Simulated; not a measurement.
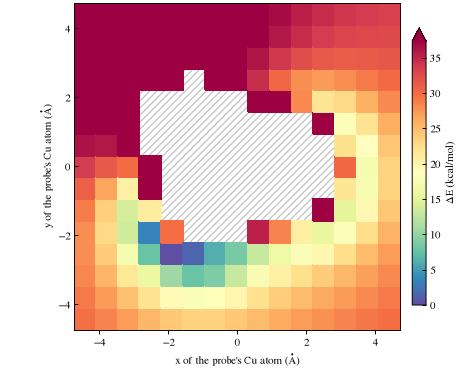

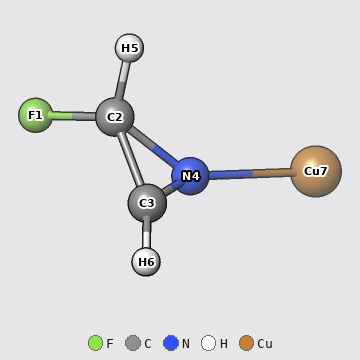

Energy landscape of C₂H₂FN (SMILES FC1C=N1) with the probe Cu+. The probe is moved over the molecule's main plane. First axis: x of the probe's Cu atom. Second axis: y of the probe's Cu atom. Nothing is relaxed (molecule and probe rigid). Grid: 15 × 15 points. At 49 points there is no value (left out of the scan, as a rule where atoms come close). Points are written as (first, second). Energies: kcal/mol, counted from the lowest grid point. All numbers below come from an electronic-structure code, RHF/def2-TZVP.

The picture shows one coloured cell a grid point, one colour for all values above the top of the scale, hatched blanks where no value was computed. The second picture is the structure at the lowest point.

**Summarise what can be read from the map.**

The lowest grid point is at (−1.89 Å, −2.52 Å) [nearest 1 N at 2.15 Å]. The highest grid point, (−1.89 Å, 2.52 Å) [nearest 1 H at 1.31 Å], lies 78.7 kcal/mol above the lowest.

The input of one point:

```yaml
crystal:
  periodic: [false, false, false]
  atoms:
    - { symbol: F, position_ang: [1.433601, -0.025675, -0.23205] }
    - { symbol: C, position_ang: [0.286181, 0.055183, 0.464197] }
    - { symbol: C, position_ang: [-0.863417, 0.603051, -0.144398] }
    - { symbol: "N", position_ang: [-0.856365, -0.632559, -0.087749] }
    - { symbol: H, position_ang: [0.487838, 0.013334, 1.516965] }
    - { symbol: H, position_ang: [-1.47126, 1.399201, -0.522555] }
    - { symbol: Cu, position_ang: [-1.89, -2.52, 0.0] }
total_charge: 1
basis:
  gaussian: { orbitals: def2-TZVP }
hamiltonian:
  xc: hf
output:
  forces: true
```

Time for the 176 points that were run: 21 min on 1 thread of Arm Neoverse V2, on a shared host.
